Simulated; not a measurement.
# W2C monolayer under biaxial strain in the plane of the sheet, part 2 of 3

Aim: how do the optical modes of W2C monolayer shift and split under this strain?

DFT PBE, scalar-relativistic, plane waves, PAW; PAW set soft_1.

So far. Step 4 (Tight relaxation): The largest force component left is 0.010 meV/Å, within the tolerances set.

### 5. Modes at rest

Phonons follow from the second derivative of the energy, found here by linear response.

The modes at rest are the reference of the series.

Contents of input.yaml:

```yaml
crystal:
  lattice:
    - [2.8739283236, 0.0, 0.0]
    - [-1.4369641618, 2.4888949369, 0.0]
    - [0.0, 0.0, 28.6]
  atoms:
    - { symbol: C, position: [0.0, 0.0, 0.3496503497] }
    - { symbol: W, position: [0.3333333333, 0.6666666667, 0.395965656] }
    - { symbol: W, position: [0.6666666667, 0.3333333333, 0.3033350434] }
  periodic: [true, true, false]
kpoints:
  mp_grid: { grid: [18, 18, 1] }
hamiltonian:
  xc: pbe
  pseudopotentials: { kind: paw, paw: { folder: soft_1 } }
scf:
  occupations: { method: methfessel_paxton, width: 0.2 }
output:
  eigenvalues: true
phonons:
  method: dfpt
```

Run with:

```
dft run input.yaml --threads 4 --pin off --max-ram 16384MiB --backend cpu --events-out ev --progress --plain --runs-dir out
```

Numbers of over 12 decimals in the logs are rounded to 6 here.

Log:

```text
Warning: crystal.symmetry: narrowed to the stabiliser of the run's FFT grids — unitary ops 12 → 6. A phonons.method: dfpt run fills in the rows of the dynamical matrix that it does not solve by its symmetry operations, which is exact only for operations that map its FFT grids onto themselves: filled in by any other, the frequencies could depend on the order in which like atoms are typed, or, by more than the grids' own error, on where the crystal sits among the grids' points. Excluded: 6 operations. The run can therefore solve more perturbations, solve them on more k-points, or both, and cost more. [rest of the remark cut]
[...]
Crystal: 3 atoms, lattice volume = 204.573 Å³
Basis set: ecut = 420 eV, 3995 PW (Γ), exchange–correlation on 40×40×384 points (8 copies of the dense FFT grid, shifted against one another)
Bands: 20, of which v1, the nominal top of the filled ones, is band 16 counted from 1 (15 counted from 0)
Symmetry: 12 space group operations
k-points: 91 of 324 (irreducible under 2 space group operations, time reversal used)
[...]
SCF iter   1: F=—  HF=-21022.484030 eV  |F-HF|=—  |Δ(HF+E_count)|=         —  Δρ=5.41e-2  dr2=1.36e1  ethr=3.10e-3  ⟨swp⟩=11.9  Hψ=33025  notcnv=0
automatic band count: the SCF goes on with 24 bands, as 20 were too few: they end inside the smearing window of the response
[...]
SCF iter   2: F=—  HF=-21024.757049 eV  |F-HF|=—  |Δ(HF+E_count)|=    2.27e0  S|Δr|=    0.00e0  Δρ=7.15e-2  dr2=2.68e1  ethr=3.10e-3  ⟨swp⟩=5.5  Hψ=7587  notcnv=0  defer=246
[...]
SCF iter  12: F=-21019.722798 eV  HF=-21019.722798 eV  |F-HF|=7.28e-11  |Δ(HF+E_count)|=  3.78e-10  S|Δr|=    0.00e0  Δρ=2.91e-8  dr2=2.23e-12  ethr=1.00e-12  ⟨swp⟩=25.1  Hψ=21732  notcnv=0
SCF 1 converged in 12 iterations: F = -21019.722798 eV  dr2 = 2.23e-12
[...]
DFPT response loops at Γ: preconditioner auto → none (partly filled bands, converged f_vac=0.743); β = 0.50; Broyden in place of MSR1
SCF converged after 12 iterations
[...]
Free energy (F): -21019.722798 eV
[...]
Internal energy: -21019.722581 eV  (E = F + TS)
E sigma→0 (E₀):  -21019.722744 eV
Entropy (-TS):   -0.000217 eV (-0.072 meV/atom)
Fermi energy:    -5.200162 eV
[...]
--- Band table (eV; the first three rows and the last of 91) ---
  k-point 0: bands = [... 12 lower, -8.9393, -6.1986, -6.1356, -5.9886, -5.9886, -3.9259, -3.9259, -3.5795, ... 4 higher]
  k-point 1: bands = [... 12 lower, -8.8540, -6.2992, -6.1574, -6.0558, -5.8841, -4.2691, -4.1057, -3.5264, ... 4 higher]
  k-point 2: bands = [... 12 lower, -8.6692, -6.6351, -6.5152, -5.9003, -5.5757, -4.5149, -4.2930, -3.5088, ... 4 higher]
  k-point 90: bands = [... 12 lower, -7.6524, -6.8451, -6.5689, -5.7834, -4.2717, -3.3481, -2.2269, -1.1216, ... 4 higher]
--- Phonons (Γ-DFPT): 6 representative perturbations + reference, on 91 of 324 k-points (Σ response iterations 32) ---
  ASR residual: 4.505e-5 → 0.000e0 eV/Å²; symmetrization residual: 1.143e-5 eV/Å²
  The last average, over the group as it would stand without the narrowing to the FFT grids, took up to 9.682e-7 eV/Å² of the zone centre's force constants
  ASR residual per site (eV/Å²): 4.50e-5 2.94e-5 2.74e-5
  Γ frequencies (cm⁻¹): 0.00 0.00 0.00 93.60 93.60 157.34 579.33 579.33 713.17
  non-analytic LO–TO correction: not included (Born effective charges unavailable; polar crystals: no LO–TO splitting at Γ)
```

Elapsed: 73 s, on 4 threads of Arm Neoverse V2, shared host; peak memory 1.4 GiB.

The column dr2 measures how far the density is from self-consistency, as an energy; F and HF (Harris–Foulkes) agree once it is small.

This step gave:

| Property | Result |
| --- | --- |
| sum-rule residual before enforcement | 4.50e-5 eV/Å² |
| point group | -3m |
| highest optical mode at the zone centre (no LO-TO term) | 713.2 cm⁻¹ |
| lowest optical zone-centre mode | 93.6 cm⁻¹ |

Patterns of degenerate modes are one choice out of their space. The modes at Γ (shares of kinetic energy by element, %):

```
mode  frequency (cm⁻¹)  symmetry  C %  W %
   1               0.0  acoustic    3   97
   2               0.0  acoustic    3   97
   3               0.0  acoustic    3   97
   4              93.6        Eg    0  100
   5              93.6        Eg    0  100
   6             157.3       A1g    0  100
   7             579.3        Eu   97    3
   8             579.3        Eu   97    3
   9             713.2       A2u   97    3
```

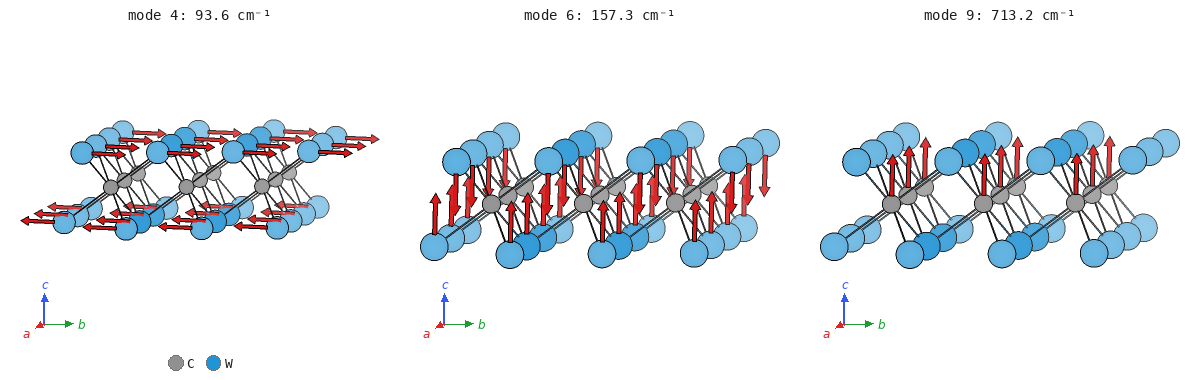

Displacement patterns of modes 4, 6 and 9 at Γ; arrows are exaggerated. 2×2×1 cells are drawn. Some periodic images of atoms are drawn too.

Before it was imposed, the acoustic sum rule was missed by 4.5e-5 eV/Å². Small misses are needed for a sound result but don't prove that mesh and cutoff are converged. The lowest optical mode is real, 93.6 cm⁻¹.

### 6. A member of the series: biaxial strain of +5 % in the plane of the sheet

The cell takes a biaxial strain of +5 % in the plane of the sheet. The cell is held, and the atoms relax in it.

input.yaml, the sections that differ from step 5:

```yaml
crystal:
  lattice:
    - [3.0176247398, 0.0, 0.0]
    - [-1.5088123699, 2.6133396837, 0.0]
    - [0.0, 0.0, 28.6]
  atoms:
    - { symbol: C, position: [0.0, 0.0, 0.3496503497] }
    - { symbol: W, position: [0.3333333333, 0.6666666667, 0.3916192732] }
    - { symbol: W, position: [0.6666666667, 0.3333333333, 0.3076814262] }
  periodic: [true, true, false]
output:
  forces: true
  stress: true
  eigenvalues: true
relax:
  adjacent_minimum: "off"
  f_tol: 0.001
  max_steps: 60
# kpoints, hamiltonian, scf: as in step 5
# phonons: removed
```

Log:

```text
[...]
--- Relaxed structure (5 steps of the walk, 5 accepted, 0 SCFs on fresh bases) ---
  F+E_penalty+E_count = -21019.61287432 eV   max|allowed force component| = 6.343e-4 eV/Å
  cell:  # Å, volume = 225.5418 Å³
    - [3.017625, 0.0, 0.0]
    - [-1.508812, 2.613340, 0.0]
    - [0.0, 0.0, 28.6]
  atoms:
    - { symbol: C, position: [0, 0, 0.3496503497] }
    - { symbol: W, position: [0.333333, 0.666667, 0.390862] }
    - { symbol: W, position: [0.666667, 0.333333, 0.308439] }
[key lines of the parts left out:]
SCF converged after 4 iterations
Free energy (F): -21019.612874 eV
Fermi energy:    -5.019477 eV
P = ½ c Tr σ = -4.7353 N/m
```

Elapsed: 13 s, on 4 threads; peak memory 0.59 GiB; 48 s of CPU time.

Step by step:

```
step  energy less that of the first step (eV)  largest force component (eV/Å)
   1                                   0.0000                          0.3969
   2                                  -0.0085                          0.0286
   3                                  -0.0085                          0.0010
   4                                  -0.0085                          0.0010
   5                                  -0.0085                          0.0006
```

Forces are held to the 12 operations that the run works with; a distortion that breaks them can't arise in this run.

The atoms that moved most (Å):

```
atom     dx     dy      dz  length
  W2  0.000  0.000  -0.022   0.022
  W3  0.000  0.000   0.022   0.022
```

Final coordinates:

```
C W
1.0
     3.01762    0.00000    0.00000
    -1.50881    2.61334    0.00000
     0.00000    0.00000   28.60000
C W
1 2
Direct
  0.00000 0.00000 0.34965
  0.33333 0.66667 0.39086
  0.66667 0.33333 0.30844
```

Numbers from this step:

```
area per atom : 2.629 Å²
```

The largest force component left is 0.63 meV/Å.

### 7. Zone-centre modes of the member: biaxial strain of +5 % in the plane of the sheet

The zone-centre modes follow for biaxial strain of +5 % in the plane of the sheet.

input.yaml, the sections that differ from step 6:

```yaml
crystal:
  lattice:
    - [3.0176247398, 0.0, 0.0]
    - [-1.5088123699, 2.6133396837, 0.0]
    - [0.0, 0.0, 28.6]
  atoms:
    - { symbol: C, position: [0.0, 0.0, 0.3496503497] }
    - { symbol: W, position: [0.3333333333, 0.6666666667, 0.3908617658] }
    - { symbol: W, position: [0.6666666667, 0.3333333333, 0.3084389336] }
  periodic: [true, true, false]
output:
  eigenvalues: true
phonons:
  method: dfpt
# kpoints, hamiltonian, scf: as in step 6
# relax: removed
```

Log:

```text
[...]
Crystal: 3 atoms, lattice volume = 225.542 Å³
Basis set: ecut = 420 eV, 4307 PW (Γ), exchange–correlation on 48×48×384 points (8 copies of the dense FFT grid, shifted against one another)
Bands: 20, of which v1, the nominal top of the filled ones, is band 16 counted from 1 (15 counted from 0)
Symmetry: 12 space group operations
k-points: 91 of 324 (irreducible under 2 space group operations, time reversal used)
[...]
SCF iter   1: F=—  HF=-21022.495022 eV  |F-HF|=—  |Δ(HF+E_count)|=         —  Δρ=5.05e-2  dr2=1.36e1  ethr=3.10e-3  ⟨swp⟩=10.9  Hψ=14624  notcnv=0
[...]
SCF iter  11: F=-21019.612874 eV  HF=-21019.612874 eV  |F-HF|=6.55e-11  |Δ(HF+E_count)|=  9.31e-10  S|Δr|=    0.00e0  Δρ=3.82e-8  dr2=3.54e-12  ethr=1.00e-12  ⟨swp⟩=16.6  Hψ=17366  notcnv=0
SCF 1 converged in 11 iterations: F = -21019.612874 eV  dr2 = 3.54e-12
[...]
SCF converged after 11 iterations
[...]
Free energy (F): -21019.612874 eV
[...]
Internal energy: -21019.617069 eV  (E = F + TS)
E sigma→0 (E₀):  -21019.613923 eV
Entropy (-TS):   0.004195 eV (1.398 meV/atom)
Fermi energy:    -5.019471 eV
Step filling:    the computed levels leave a gap of 0.0000 eV = 0.0 smearing widths at the electron count; against every level under it full and every level over it empty, smearing changes F+E_penalty+E_count by +1.445 meV and its σ→0 estimate by +0.396 meV
[...]
--- Band table (eV; the first three rows and the last of 91) ---
  k-point 0: bands = [... 12 lower, -7.5268, -6.5066, -6.5066, -6.2463, -6.2117, -4.7071, -4.7071, -3.4789]
  k-point 1: bands = [... 12 lower, -7.5050, -6.7402, -6.4325, -6.1892, -6.1500, -4.7883, -4.7510, -3.4399]
  k-point 2: bands = [... 12 lower, -7.4864, -7.1144, -6.4070, -6.2186, -5.9112, -4.8082, -4.7996, -3.3263]
  k-point 90: bands = [... 12 lower, -8.0635, -7.2302, -6.5752, -5.3474, -4.0759, -3.4382, -2.4328, -2.2318]
[...]
ASR residual: 5.541e-5 → 0.000e0 eV/Å²; symmetrization residual: 6.434e-6 eV/Å²
[...]
ASR residual per site (eV/Å²): 1.93e-5 5.54e-5 5.54e-5
  Γ frequencies (cm⁻¹): 0.00 0.00 0.00 120.14 120.14 162.63 649.86 649.86 656.05
[...]
```

Run time: 84 s. Hardware: 4 threads; peak memory 1.5 GiB.

This step gave:

| Quantity | Value |
| --- | --- |
| sum-rule residual before enforcement | 5.54e-5 eV/Å² |
| highest optical mode at the zone centre (no LO-TO term) | 656.0 cm⁻¹ |
| lowest optical zone-centre mode | 120.1 cm⁻¹ |

Patterns of degenerate modes are one choice out of their space. Modes at Γ, with each element's share of the kinetic energy:

```
mode  frequency (cm⁻¹)  symmetry  C %  W %
   1               0.0  acoustic    3   97
   2               0.0  acoustic    3   97
   3               0.0  acoustic    3   97
   4             120.1        Eg    0  100
   5             120.1        Eg    0  100
   6             162.6       A1g    0  100
   7             649.9        Eu   97    3
   8             649.9        Eu   97    3
   9             656.0       A2u   97    3
```

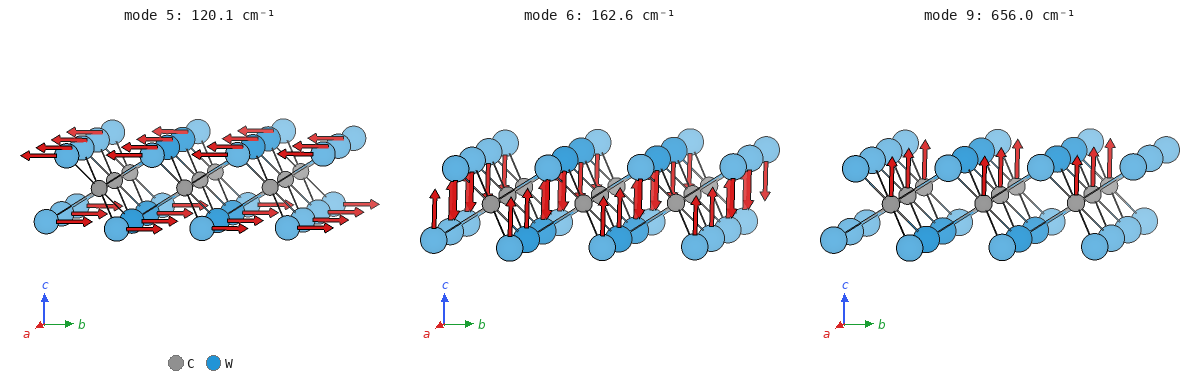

Displacement patterns of modes 5, 6 and 9 at Γ; arrows are exaggerated. 2×2×1 cells are drawn. Some periodic images of atoms are drawn too.

The lowest optical mode is real, 120 cm⁻¹, and the highest lies at 656.0 cm⁻¹.

For the highest optical mode at the zone centre (no LO-TO term), step 5 gave 713 cm⁻¹; this run, with strain 5 %, gives 656 cm⁻¹ (-8 %).

### 8. A member of the series: biaxial strain of -3 % in the plane of the sheet

The cell takes a biaxial strain of -3 % in the plane of the sheet. The cell is held, and the atoms relax in it.

input.yaml, the sections that differ from step 7:

```yaml
crystal:
  lattice:
    - [2.7877104739, 0.0, 0.0]
    - [-1.393855237, 2.4142280888, 0.0]
    - [0.0, 0.0, 28.6]
  atoms:
    - { symbol: C, position: [0.0, 0.0, 0.3496503497] }
    - { symbol: W, position: [0.3333333333, 0.6666666667, 0.3972100659] }
    - { symbol: W, position: [0.6666666667, 0.3333333333, 0.3020906335] }
  periodic: [true, true, false]
output:
  forces: true
  stress: true
  eigenvalues: true
relax:
  adjacent_minimum: "off"
  f_tol: 0.001
  max_steps: 60
# kpoints, hamiltonian, scf: as in step 7
# phonons: removed
```

Log:

```text
[...]
Crystal: 3 atoms, lattice volume = 192.483 Å³
Basis set: ecut = 420 eV, 3815 PW (Γ), exchange–correlation on 40×40×384 points (8 copies of the dense FFT grid, shifted against one another)
Bands: 20, of which v1, the nominal top of the filled ones, is band 16 counted from 1 (15 counted from 0)
Symmetry: 12 space group operations
[...]
--- Relaxed structure (4 steps of the walk, 4 accepted, 0 SCFs on fresh bases) ---
  F+E_penalty+E_count = -21019.58138736 eV   max|allowed force component| = 9.219e-4 eV/Å
  cell:  # Å, volume = 192.4828 Å³
    - [2.787710, 2.8867486208994664e-11, 0.0]
    - [-1.393855, 2.414228, 0.0]
    - [0.0, 0.0, 28.6]
  atoms:
    - { symbol: C, position: [0, 0, 0.349650] }
    - { symbol: W, position: [0.333333, 0.666667, 0.397695] }
    - { symbol: W, position: [0.666667, 0.333333, 0.301606] }
[key lines of the parts left out:]
SCF converged after 3 iterations
Free energy (F): -21019.581387 eV
Fermi energy:    -5.105581 eV
P = ½ c Tr σ = 12.0096 N/m
```

Elapsed: 8.6 s, on 4 threads; peak memory 0.53 GiB; 32 s of CPU time.

[end of part 2 of 3]

[Logs are printed without paths, hosts, clocks, repeated set-up lines and the standing remarks that a program may print on its own settings, such as how far it seeks lower states.]

[Hosts, paths, dates, database ids (printed as entryN), source tags and the programs' standing remarks are cut or masked in the printed files.]
